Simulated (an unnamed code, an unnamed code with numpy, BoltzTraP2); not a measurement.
# B2SbAs (invented, CuAu-ordered zincblende type): Seebeck coefficient, 300 K against p-type doping, fitted and tested on a withheld row

System: B2SbAs (invented, CuAu-ordered zincblende type), 1 As, 1 Sb and 2 B in the cell, space group P-4m2. Cell as run: a = 3.530, b = 3.530, c = 5.015 Å, angles 90.0, 90.0, 90.0°, 4 atoms. From the study “Band extrema and thermoelectric coefficients of B2SbAs (invented, CuAu-ordered zincblende type)”.

Method: DFT PBEsol, scalar-relativistic, plane waves, PAW (unnamed code). Settings shared by all rows: cutoff 420 eV. A second conduction valley lies only 0.015 eV higher, about kT at 300 K or less and within the error of the functional, so it shares the electrons and the place of the minimum is not settled. Semilocal functionals usually give gaps that are too small, and light masses that are too light along with them. Spin–orbit coupling is left out, which can shift and split bands of the heavier elements. The structure was built on a prototype and is not known to exist; its stability against other structures was not tested.

Boltzmann transport in rigid bands with a constant relaxation time, without phonon drag. Mean of the diagonal.

The table, with one value held back:

```tsv
p-type doping (cm⁻³)	Seebeck coefficient, 300 K (μV/K)
1.000e17	622.3
1.000e18	424.3
3.000e18	?
1.000e19	231.0
1.000e20	97.2
3.000e20	69.8
1.000e21	31.0
```

Q: Choose a law, fit it, and give the withheld Seebeck coefficient, 300 K (p-type doping = 3.000e18 cm⁻³).

**Law.** For a non-degenerate semiconductor the Seebeck coefficient moves by (k/e) ln 10 = 198 μV/K for each decade of carriers, a straight line in log10 n. Only rows with |S| over 200 μV/K (a picked bound, near the onset of degeneracy) and past any maximum of |S| are used. In symbols, S = c0 + c1 log10 n, with Seebeck coefficient, 300 K in μV/K.

**Fit.** Least squares on 3 rows: the means are 18 for log10 n and 425.867 for the value; the sums about the means are Sxx = 2 and Sxy = -391.3. So c1 = Sxy/Sxx = -195.65 and c0 = 425.867 − c1 × 18 = 3947.57.

```tsv
p-type doping (cm⁻³)	log10 n	computed	fit	computed − fit
1.000e17	17	622.3	621.52	0.78
1.000e18	18	424.3	425.87	-1.57
1.000e19	19	231.0	230.22	0.78
```

The slope is -196 μV/K a decade, 99 % of the non-degenerate 198.

**Prediction.** At p-type doping = 3.000e18 cm⁻³, log10 n = 18.477, so the law predicts 332.54 μV/K. The computed value is 330.7 μV/K, 1.84 below the prediction (0.6 % of it). The row lies between fitted rows, so this is an interpolation.

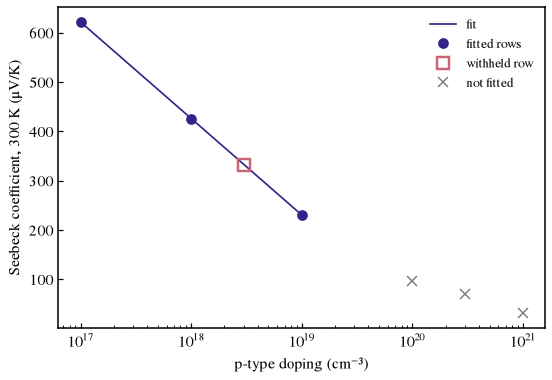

The rows, the fitted law and the withheld row.

Wall times in the study that this comes from, which may hold more runs than are used here (unnamed code, PBEsol, B2SbAs, 4 atoms, cutoff 420 eV), all on 2 threads of Intel Xeon Platinum 8259CL at 2.50GHz (Skylake/Cascade Lake), shared host:

| run | k-mesh | dense mesh | runs | wall time |
| --- | --- | --- | --- | --- |
| SCF | 6×6×4 | – | 1 | 2 s |
| cell relaxation | 6×6×4 | – | 1 | 12 s |
| cell relaxation | 8×8×6 | – | 2 | 18 to 24 s each |
| SCF, dense-mesh levels and bands, from a saved state | 8×8×6 | 16×16×12 | 1 | 20 s |
| SCF and states at listed k-points, from a saved state | 8×8×6 | – | 3 | 6.3 to 14 s each |

[Launcher and loader lines and one remark on files are left out of these logs.]

[Logs are printed without paths, hosts, clocks, repeated set-up lines and the standing remarks that a program may print on its own settings, such as how far it seeks lower states.]

[Hosts, paths, dates, database ids (printed as entryN), source tags and the programs' standing remarks are cut or masked in the printed files.]
